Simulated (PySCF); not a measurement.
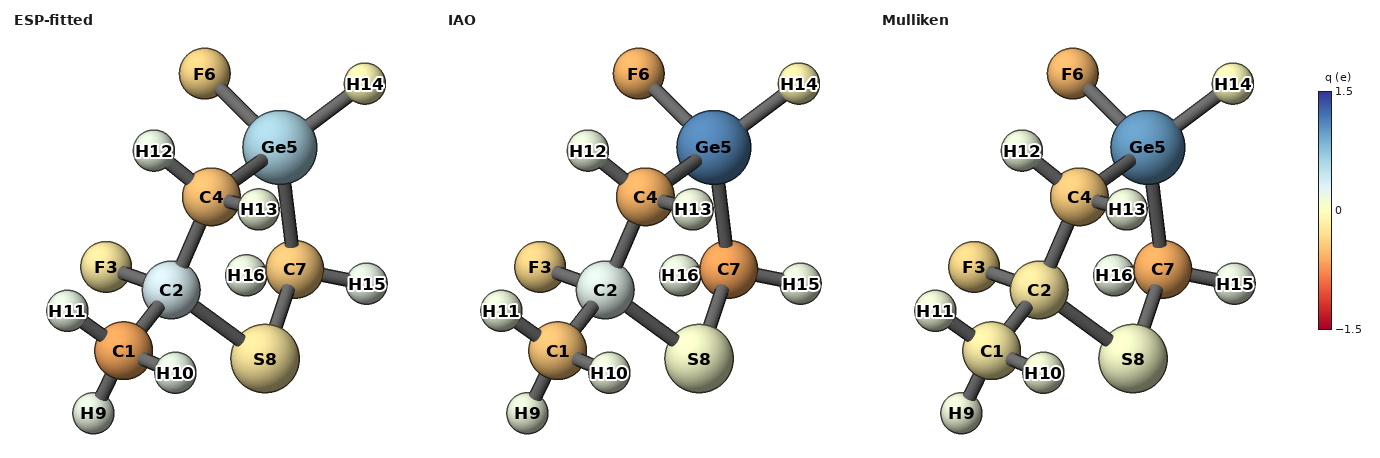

Atomic charges of one calculation by 3 schemes, on one colour scale. Computed geometry: GFN2-xTB optimisation. No frequency run is at hand to confirm it as a minimum. Method: PBE0/pcSseg-1 (PySCF 2.14.0).

> On which atom do the schemes disagree most?

On C2 (from −0.18 to 0.33 e); Ge5 (from 0.56 to 1.06 e).

List the charges (e), one line for each set of equivalent atoms.

| atom | ESP-fitted | IAO | Mulliken |
| --- | --- | --- | --- |
| C1 | −0.61 | −0.43 | −0.14 |
| C2 | 0.33 | 0.24 | −0.18 |
| F3 | −0.17 | −0.32 | −0.31 |
| C4 | −0.46 | −0.54 | −0.39 |
| Ge5 | 0.56 | 1.06 | 0.95 |
| F6 | −0.33 | −0.53 | −0.50 |
| C7 | −0.40 | −0.61 | −0.57 |
| S8 | −0.19 | 0.07 | 0.06 |
| H9 | 0.19 | 0.16 | 0.14 |
| H10 | 0.20 | 0.16 | 0.13 |
| H11 | 0.19 | 0.16 | 0.13 |
| H12 | 0.19 | 0.17 | 0.16 |
| H13 | 0.15 | 0.16 | 0.15 |
| H14 | −0.05 | −0.09 | −0.01 |
| H15 | 0.20 | 0.17 | 0.18 |
| H16 | 0.18 | 0.18 | 0.19 |

The geometry is semi-empirical. Around Ge such bond lengths and angles can be off by a tenth of an ångström or more and by several degrees, and values that hang on the shape move with them.

Run time: the PBE0/pcSseg-1 NMR shielding run behind this (16 atoms in its input) took 72 s (wall time) on one thread of Arm Neoverse N1, with a peak memory of 0.86 GiB. The host was shared with other jobs.
